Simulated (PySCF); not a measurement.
**C$_{3}$H$_{11}$BN$_{2}$Si (SMILES CC#[N+][BH2-]N(C)[SiH3]): density, localisation and related maps**

```xyz
18

C     2.9038    0.3836    0.4020
C     1.8924   -0.0863   -0.4953
N     1.0782   -0.4498   -1.2225
B    -0.2908   -0.7569   -1.8058
N    -1.2429   -0.2613   -0.7423
C    -1.3914   -1.1145    0.4116
Si   -1.7556    1.3678   -0.6320
H     2.4336    0.7838    1.3009
H     3.4851    1.1719   -0.0770
H     3.5684   -0.4355    0.6777
H    -0.3439   -0.1348   -2.8147
H    -0.3115   -1.9387   -1.9514
H    -0.5018   -1.0933    1.0594
H    -2.2460   -0.8048    1.0148
H    -1.5451   -2.1474    0.0917
H    -3.0254    1.3750    0.1047
H    -0.8185    2.2454    0.1187
H    -1.8974    1.9021   -1.9815
```

Geometry: GFN2-xTB.

Computed with CAM-B3LYP/def2-SVPD, SCF density, gas phase (PySCF 2.14.0).

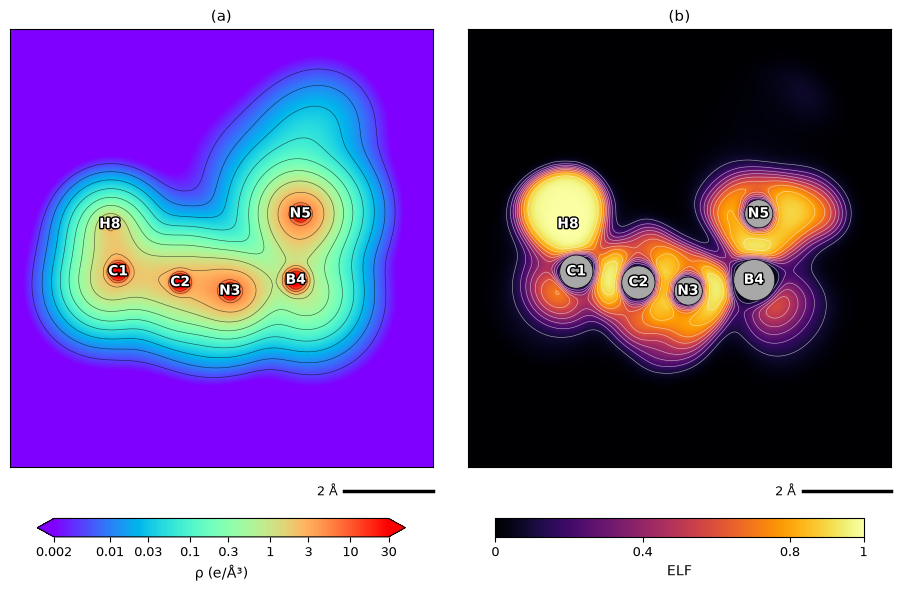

Figure 1. (a) electron density; (b) ELF on the plane of atoms C2, C1 and H8. Grey discs cover the atomic cores in the ELF map.

> Describe what can be read from this map.

Atoms in the plane: C, N, B and H. C–N (1.15 Å): ρ is about 3.5 e/Å³ halfway; the ELF peaks at about 0.85 between the atoms; a short, multiple covalent bond. C–C (1.43 Å): ρ at the midpoint is about 1.9 e/Å³; the ELF peaks at about 0.95 between the atoms, as expected for a covalent bond. B–N (1.51 Å): the density is about 1.5 e/Å³ at the midpoint; the ELF peaks at about 0.95 between the atoms, as expected for a shared but strongly polarised pair. C–H (1.09 Å): ρ at the midpoint is about 2 e/Å³; the ELF climbs to about 1 towards the hydrogen, as it does in any bond to H (a covalent bond by its length). The ELF also peaks beside N5, away from the bonds: lone-pair regions.

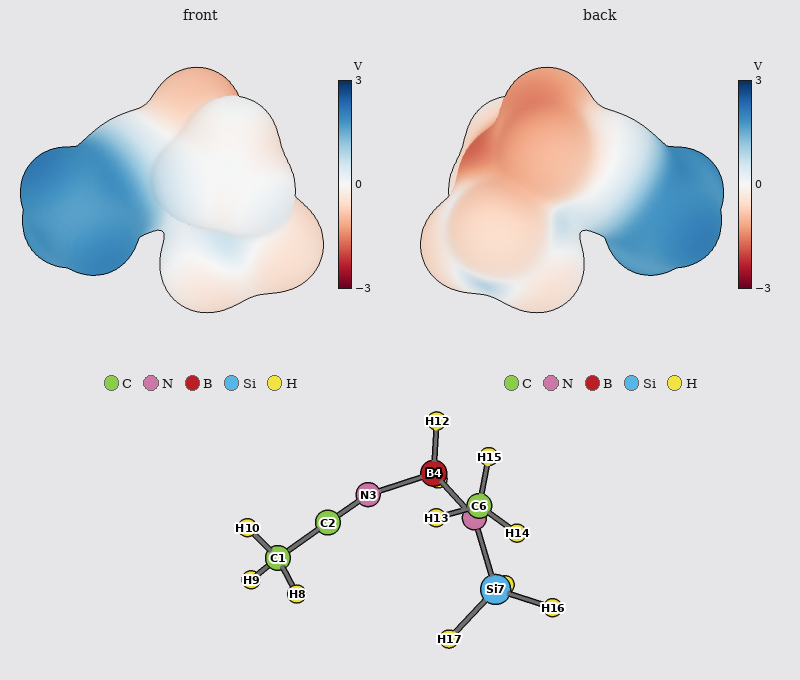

Figure 2. The molecular electrostatic potential painted on the density surface at 0.002 e/bohr³, seen from the front and from behind; the colour scale runs from red (negative) to blue (positive). The bare structure is drawn below in the same view.

> Where is the surface potential most negative and most positive?

The most negative region (about −1.7 V) lies over N5, the most positive (about +2.1 V) over H9 and H10. N5 is a likely acceptor of a hydrogen bond.

> How polar is the molecule by this calculation?

Its dipole moment is 7.21 D.

Run time: the TDDFT CAM-B3LYP/def2-SVPD run behind this (18 atoms in its input) took 1.9 min (wall time) on one thread of Arm Neoverse N1, with a peak memory of 1 GiB. The host was shared with other jobs, which can slow a run.
